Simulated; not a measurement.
Input of the run:

```
crystal:
  lattice:
    - [0.017991, 3.279802, 3.268945]
    - [3.262913, -0.019212, 3.306149]
    - [3.240565, 3.294658, 0.003135]
  atoms:
    - { symbol: Ga, position: [0.944893, 0.996225, 0.990355] }
    - { symbol: Ga, position: [0.187123, 0.321169, 0.313503] }
    - { symbol: Ho, position: [0.458727, 0.563922, 0.483222] }
    - { symbol: Li, position: [0.703303, 0.84247, 0.740269] }
kpoints:
  mp_grid: { grid: [5, 5, 5], shift: [0.0, 0.0, 0.0] }
magnetization:
  spin_polarized: false
scf:
  occupations: { method: methfessel_paxton, width: 0.0315 }
  lower_state_search: "off"
  max_iter: 200
hamiltonian:
  pseudopotentials: { kind: paw }
  xc: pbe
basis:
  ecutwfc: 420
  fft_grid_basis: typed
output:
  forces: true
  stress: true
  eigenvalues: true
  bader: true
  populations: true
  elf: true
  write_potential: true
  volumetric_format: npy
  dos:
    e_range: [-12, 8]
    de: 0.05
    projected: { site_lists: { Ga: [Ga], Ho: [Ho], Li: [Li] } }
checkpoint:
  read: saved_state
```

What Bader charges does it give?

The Bader charges are Ho +0.90 e, Li +0.80 e and Ga from −0.90 to −0.79 e. Summed over the cell, Ho gives up most (0.9 e) and Ga takes most (1.7 e). Ga has the largest basins, 23.8 Å³ on average, and Li the smallest, 3.6 Å³.

The open f shell carries no moment in this run, so this isn't likely the ground state. This magnetic state lies 621 meV an atom above the lowest one found. The atoms aren't at rest in this cell (largest force 1.8 eV/Å), so the relaxed material can differ. Spin-orbit coupling is left out, which matters for Ho.

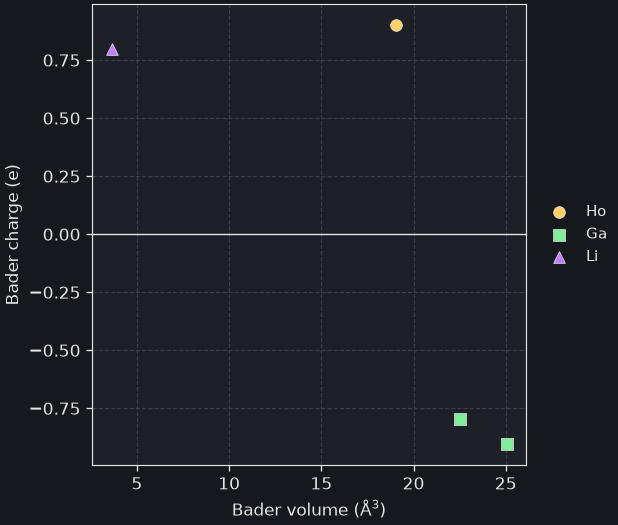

Bader charges of the atoms (positive: electrons lost), against the volumes of their basins.

Source: calculation with the program.

Timing: the run behind this (4 atoms in its input) needed 58 s of wall time on one thread (processor not recorded). The program was a development build.
